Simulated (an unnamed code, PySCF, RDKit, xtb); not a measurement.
# Isomers of CH4ClF2NOW, a sample narrowed down

Which of a sample of isomers of CH4ClF2NOW is the most stable in the gas at 298.15 K, and what are its properties? The sample is small against all isomers, and the most stable one of this formula need not be in it. One structure proposed beforehand is put among the starts (marked given), to see whether the search confirms or beats it.

The funnel: GFN2-xTB relaxations, single points with a density functional, relaxations at PBE0-D4/def2-SVP, harmonic vibrations (at GFN2-xTB), and a last energy at a higher level. All values are calculated.

3 further runs of the same task are left out: 3 set aside as unsound or not needed.

**1. Possible bonding patterns**

Isomers were drawn by moving bonds and hydrogen atoms under normal valences; this is a sample, not all of them. O–O, O–halogen and N–halogen bonds and N–N–N chains are not drawn. That gives 1 candidate.

```tsv
label	SMILES	spin
c906	C[N]=[W]([OH])([F])([F])[Cl]	singlet
```

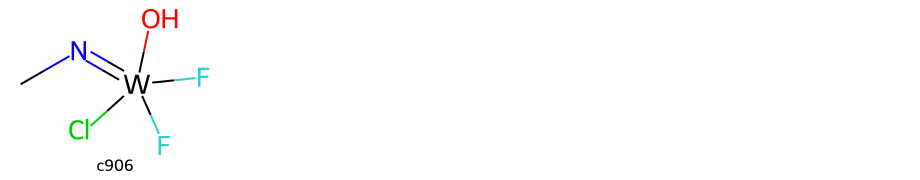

Structural formulas of the candidates.

Candidates are built by distance geometry, with a force field where one applies, in up to four conformers (letters a to d). 4 more come from a given structure, shaken or with two atoms exchanged.

**2. Cheap relaxation of all starts**

All 8 starts are relaxed the same way. One of them, c642 (given structure shaken), in full:

start.xyz

```xyz
11
c642
C      1.332040    -1.695422    -0.506405
Cl     1.796488     2.189882     0.397886
F     -0.629172     3.511169    -1.024722
F     -0.784606     2.946422     1.023691
N      0.771257    -0.710975    -1.394937
O     -2.383688    -0.230551     1.014472
W      0.001602     0.837197     0.145245
H      0.676764    -2.630235    -1.058217
H      2.183437    -1.614271     0.162152
H     -0.171020    -1.291045     0.915894
H     -1.705382    -1.125547     1.032462
```

On the command line:

```sh
$ xtb start.xyz --gfn 2 --opt
```

Log, cut to the lines that bear on the results:

```text
* xtb version 6.7.1
[...]
          :  # basis functions                  44          :
[...]
          :  # electrons                        46          :
[...]
          :  Hamiltonian                  GFN2-xTB          :
[...]
          :  net charge                          0          :
          :  unpaired electrons                  0          :
[...]
   *** convergence criteria satisfied after 111 iterations ***
[...]
   *** GEOMETRY OPTIMIZATION CONVERGED AFTER 54 ITERATIONS ***
[...]
   *** convergence criteria satisfied after 3 iterations ***
[...]
         ::                     SUMMARY                     ::
         :::::::::::::::::::::::::::::::::::::::::::::::::::::
         :: total energy             -27.931170150975 Eh    ::
         :: gradient norm              0.000552322080 Eh/a0 ::
         :: HOMO-LUMO gap              2.062119607775 eV    ::
         ::.................................................::
         :: SCC energy               -28.049567004406 Eh    ::
         :: -> isotropic ES           -0.178904904399 Eh    ::
         :: -> anisotropic ES         -0.007490054589 Eh    ::
         :: -> anisotropic XC         -0.001191280433 Eh    ::
         :: -> dispersion             -0.009348016211 Eh    ::
         :: repulsion energy           0.118396853430 Eh    ::
         :: add. restraining           0.000000000000 Eh    ::
         :: total charge               0.000000000000 e     ::
         :::::::::::::::::::::::::::::::::::::::::::::::::::::
[...]
        23        2.0000           -0.3877022             -10.5499 (HOMO)
        24                         -0.3119207              -8.4878 (LUMO)
[...]
          | TOTAL ENERGY              -27.931170150975 Eh   |
          | GRADIENT NORM               0.000552322080 Eh/α |
          | HOMO-LUMO GAP               2.062119607775 eV   |
           -------------------------------------------------
[...]
```

**3. What the search left**

6 of the 8 relaxations converged; 2 ended on a minimum already found. 4 distinct structures remain:

```tsv
label	start	SMILES after	spin	energy (kcal/mol)
c642	altered	[CH2][N][WH]([OH])([F])([F])[Cl] ‡	singlet	0.0
c906d	drawn	C[N]=[W]([OH])([F])([F])[Cl]	singlet	43.2
c906b	drawn	C[N]=[W]([OH])([F])([F])[Cl]	singlet	43.5
c206	altered	[H][H][W]([O])([F])([F])([Cl])[N][CH2] ‡	singlet	52.3
```

‡ marks the bonded skeleton alone, with all bonds drawn single: no Lewis structure was assigned that passes a check against the bond lengths.

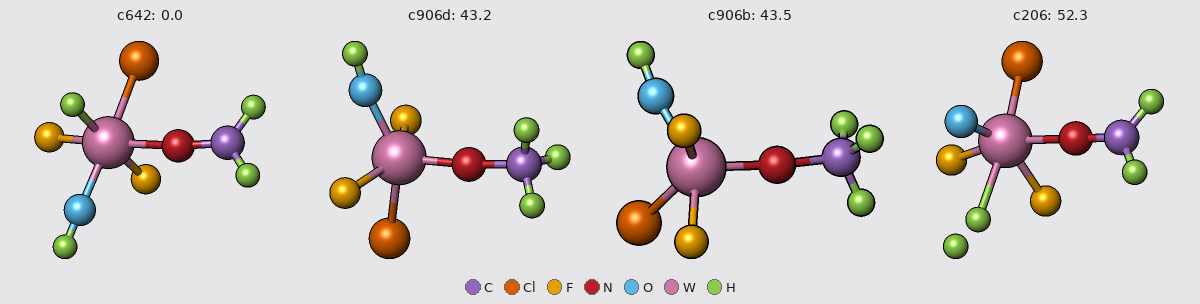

The 4 lowest minima that did not fall apart, with their GFN2-xTB energies in kcal/mol.

**4. Single points on the low minima**

A choice of the minima (the low ones first, few conformers of a pattern, up to a cap) and the lowest that fell apart get a single point at r2SCAN-D4/def2-SVP on the tight-binding geometry. The lowest singlets are also tried as triplets at the same geometry (label ending in t). The first, c906d:

input.yaml

```yaml
basis:
  gaussian:
    orbitals: def2-SVP
crystal:
  periodic: [false, false, false]
  atoms:
    - {symbol: C, position_ang: [0.425650, -1.540203, -0.598881]}
    - {symbol: Cl, position_ang: [1.158991, 2.752987, -1.119623]}
    - {symbol: F, position_ang: [-1.577987, 2.112619, -1.255237]}
    - {symbol: F, position_ang: [1.115374, 1.374994, -3.574304]}
    - {symbol: "N", position_ang: [0.230355, -0.276525, -1.230424]}
    - {symbol: O, position_ang: [-1.360467, 0.890217, -3.452276]}
    - {symbol: W, position_ang: [-0.129557, 1.215682, -2.128612]}
    - {symbol: H, position_ang: [1.494474, -1.753771, -0.486797]}
    - {symbol: H, position_ang: [-0.029816, -1.542757, 0.397328]}
    - {symbol: H, position_ang: [-0.029300, -2.343029, -1.191981]}
    - {symbol: H, position_ang: [-1.999279, 0.537067, -4.078946]}
hamiltonian:
  xc: {name: r2SCAN}
  dispersion: d4
scf:
  lower_state_search: "off"
output:
  orbitals: {seedname: orbitals}
```

On the command line:

```sh
$ dft run input.yaml --threads 2 --pin off --max-ram 6090MiB --events-out events.jsonl --progress --plain --runs-dir runs
```

Log, cut to the lines that bear on the results:

```text
Warning: RAYON_NUM_THREADS=2 ignored (pool sized by the plan → 2); use --threads N
Functional definition: r2SCAN
  name "r2SCAN"
[...]
1503 factors; their error is unknown
[...]
mean field -24411.09553207 eV, -897.0912143687 hartree, gradient 9.2e-6 eV, S^2 0.000000; 0 other end points of the search recorded, 0 dependent functions left out
reference -24411.09555655 eV, -897.0912152684 hartree; 37, 37 occupied and 103, 103 virtual orbitals, 1503 factors
Total energy: -24411.16881732 eV, -897.0939075519 hartree
Checks for a lower state left out: stability, starts, cluster_reference, orbital_swaps, neighbouring_geometries, increment
```

Wall time 4.5 s (2 threads of Arm Neoverse V1, shared host); peak memory 0.19 GiB.

Relative energies in kcal/mol, each column from its lowest structure that stays in one piece:

```tsv
label	SMILES	spin	GFN2-xTB	r2SCAN-D4/def2-SVP
c906b	C[N]=[W]([OH])([F])([F])[Cl]	singlet	43.5	0.0
c906d	C[N]=[W]([OH])([F])([F])[Cl]	singlet	43.2	1.3
c206	[H][H][W]([O])([F])([F])([Cl])[N][CH2] ‡	singlet	52.3	43.9
c642	[CH2][N][WH]([OH])([F])([F])[Cl] ‡	singlet	0.0	68.0
c906bt	C[N]=[W]([OH])([F])([F])[Cl]	triplet	–	76.0
c206t	[H][H][W]([O])([F])([F])([Cl])[N][CH2] ‡	triplet	–	107.4
```

‡ marks the bonded skeleton alone, with all bonds drawn single: no Lewis structure was assigned that passes a check against the bond lengths.

(Part 1 of 3 ends here.)
